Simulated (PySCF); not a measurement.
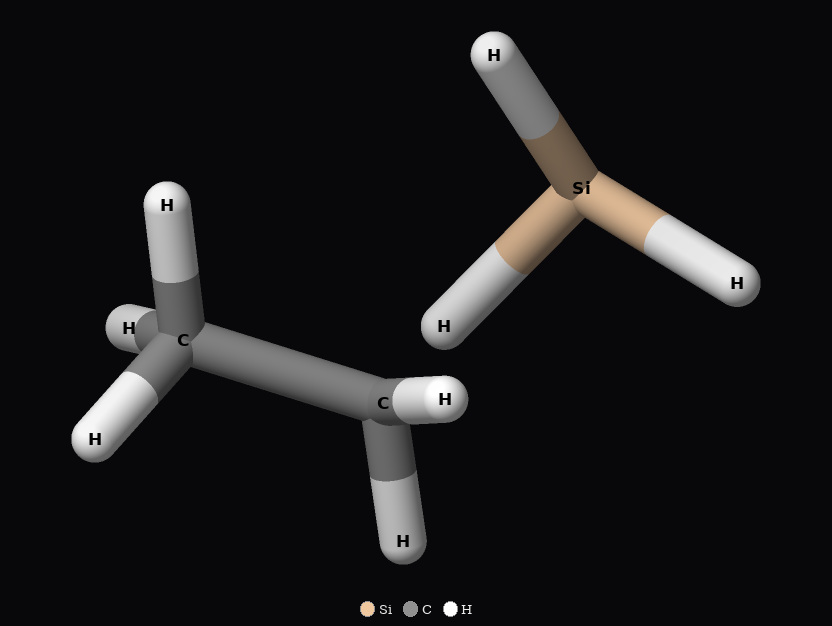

The computed structure is the end point of a PBE0-D4/def2-TZVP saddle-point search. Method: RKS PBE-D4/def2-TZVPP, density fitting (PySCF 2.14.0).

Q: Give the dispersion correction at this level.

A: −17.4 kJ/mol.

Run time: the PBE-D4/def2-TZVPP run behind this (11 atoms in its input) took 13 s of wall time on 4 threads of Arm Neoverse V2. The host was shared with other jobs, which can slow a run.
